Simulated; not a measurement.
# C$_{2}$H$_{3}$F$_{2}$Si (doublet): what the fields show

```xyz
8

C     0.2987    1.9020   -0.7004
C     0.4654    0.7175   -1.2492
F     1.1682   -0.5464   -3.6912
F    -0.5257   -1.7637   -2.1366
Si    0.8132   -0.8309   -2.1222
H     0.7152    2.8310   -1.1472
H    -0.2709    2.0512    0.2419
H     1.9309   -1.5877   -1.5071
```

Geometry: BLYP-D3(BJ)/def2-SVP.

Theory: isolated molecule in a Gaussian basis; Kohn-Sham density functional theory, functional PBE0.

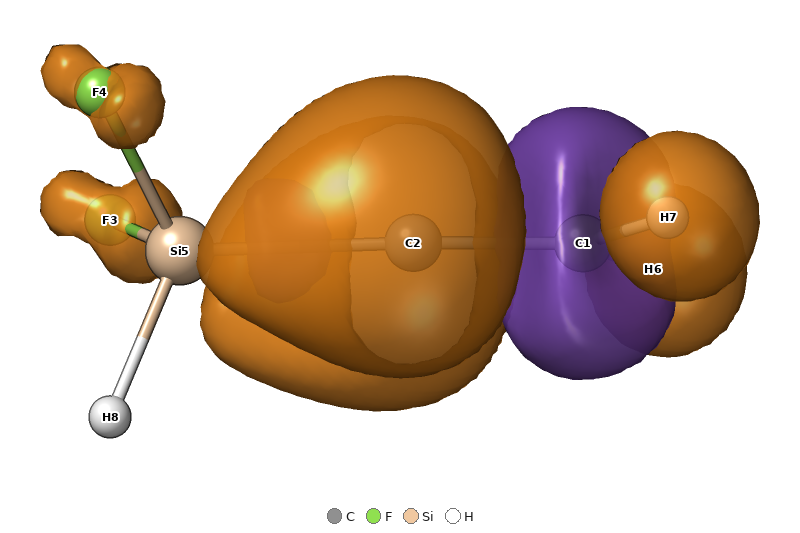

Figure 1. Isosurfaces of the spin density at +0.015 (orange) and −0.015 e/Å³ (purple), seen from one side.

Question: Which atoms carry the spin?

Answer: The unpaired spin (1 electron) lies mostly on C2 (about 0.7) and Si5 (about 0.1), in electrons by Hirshfeld's partition.

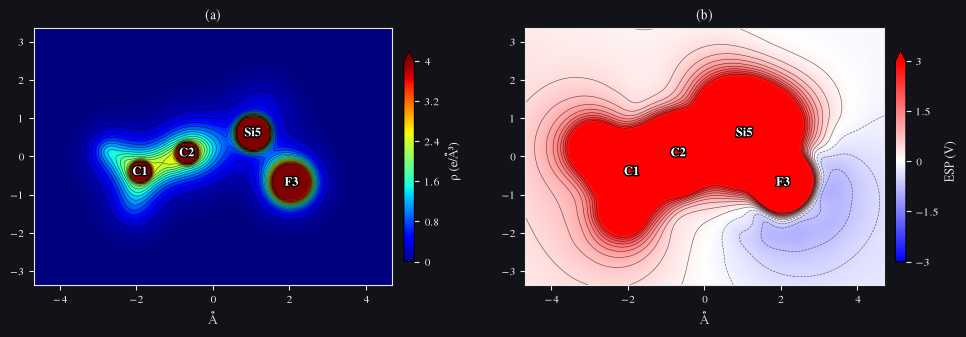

Figure 2. (a) total electron density; (b) electrostatic potential on the plane of atoms C2, Si5 and F3.

Question: Describe what can be read from this map.

Answer:
- Atoms in the plane: C, F and Si.
- C–C (1.32 Å): ρ at the midpoint is about 2.4 e/Å³.
- Si–F (1.63 Å): ρ at the midpoint is about 1.1 e/Å³.
- C–Si (1.81 Å): the density is about 1 e/Å³ at the midpoint.
- In this plane, outside the dense part of the molecule, the potential is most negative (−0.9 V) near F3.

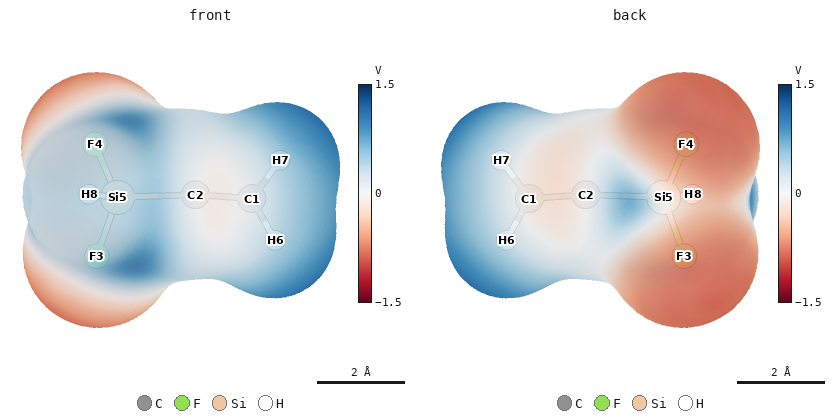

Figure 3. The electrostatic potential painted on the density surface at 0.001 e/bohr³, seen from the front and from behind; the colour scale runs from red (negative) to blue (positive).

Question: Which sites attract a positive test charge, and which a negative one?

Answer: A positive charge is drawn to the negative regions and a negative charge to the positive ones. The most negative region (about −0.9 V, or −21 kcal/mol for a unit charge) lies over F3 and F4, the most positive (about +1.1 V, or +25 kcal/mol for a unit charge) over H6 and H7.

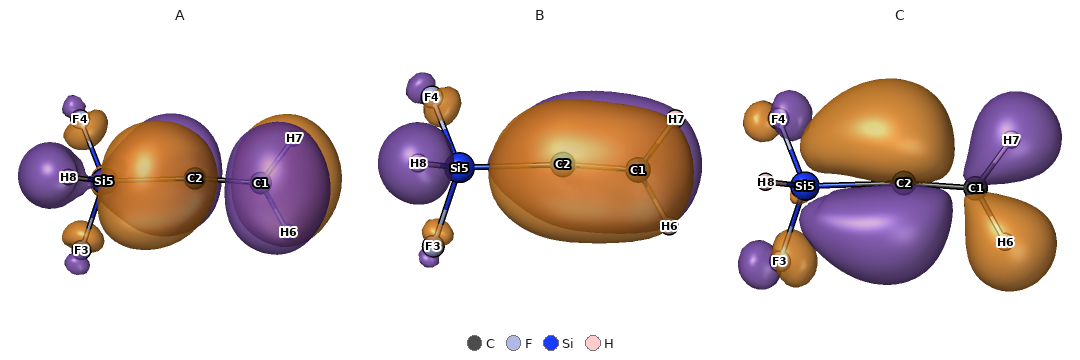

Figure 4. Three frontier orbitals at ±0.08 Å⁻³ᐟ² (orange and purple are the two phases), in no order.

Question: Order the three orbitals by energy and name them. All are α orbitals.

Answer: B is the HOMO−1 (α) (−8.93 eV). It lies mainly on C2 (about 45 %) and C1 (about 40 %); π-bonding across C2–C1. C is the HOMO (α) (−7.10 eV). Its weight (Hirshfeld) is mainly on C2 (about 55 %), Si5 (about 15 %), C1 (about 10 %), H6 (about 5 %) and H7 (about 5 %). A is the LUMO (α) (−1.48 eV). Its weight (Hirshfeld) is mainly on C1 (about 35 %), C2 (about 25 %) and Si5 (about 20 %); π-antibonding (π*) across C1–C2.

Question: What is the gap between the highest occupied and lowest empty α orbitals?

Answer: 5.62 eV between the orbital energies.

The run behind this (8 atoms in its input) took 11 s (wall time) on 2 threads of Intel Xeon Platinum 8488C (Sapphire Rapids). Launch command: `dft run input.yaml --threads 2 --pin off --max-ram 4350MiB --events-out events.jsonl --progress --plain --runs-dir runs`. The host was shared, so the time is rough. The program was a development build.
